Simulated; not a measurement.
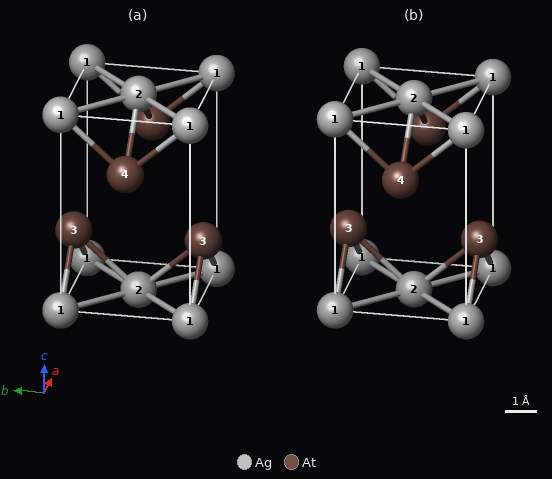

The structure of crystalline AgAt (built on the AgI-type type) (coarse preliminary run) before (left) and after (right) a relaxation, at one scale.

A ball-and-stick model of the cell of the calculation, seen from a free direction.

Case: volume 32.407 Å^3/atom.

Level of theory: DFT PBEsol, scalar-relativistic, plane waves, PAW.

Input file:
```yaml
crystal:
  lattice:
    - [4.3092950205, 0.0, 0.0]
    - [0.0, 4.3092950205, 0.0]
    - [0.0, 0.0, 6.9805708013]
  atoms:
    - { symbol: Ag, position: [0.0, 0.0, 0.0] }
    - { symbol: Ag, position: [0.5, 0.5, 0.0] }
    - { symbol: At, position: [0.5, 0.0, 0.2772326747] }
    - { symbol: At, position: [0.0, 0.5, 0.7227673253] }
basis:
  ecutwfc: 600
  ecutrho_ratio: 5
kpoints:
  mp_grid: { grid: [4, 4, 4] }
hamiltonian:
  xc: pbesol
scf:
  occupations: { method: gaussian, width: 0.05 }
output:
  forces: true
  stress: true
  eigenvalues: true
relax:
  f_tol: 0.04
  max_steps: 40
  cell: { stress_tol: 0.4, fix: [volume] }
```

Summarise the run.

Answer. Over 3 accepted moves (4 points after the start) the energy falls by 10.5 meV per atom. The largest force component goes from 0.47 to 0.0023 eV/Å. The pressure goes from 1.76 to 0.03 GPa. At 1 point the geometry stayed and the basis and grid were re-selected for the new cell (energy shift of 0.1 meV per atom at most each time). The largest moves relative to the cell, 0.086 Å, are those of At3 and At4. At4 goes along −c. Ag stays in place. The drawn cell changes at constant volume: a = b 4.309 → 4.362 Å (+1.2 %), c 6.981 → 6.814 Å (−2.4 %). Some distances before and after: Ag1–At3 2.896 → 2.942 Å, Ag1–Ag2 3.047 → 3.084 Å. The space group stays P4/nmm (No. 129).

Limits of the set-up: the cutoff lies below the recommended one.

The PBEsol fixed-volume relaxation behind this (4 atoms in its input) took 30 s of wall time on 4 threads (processor not recorded). The program was a development build.
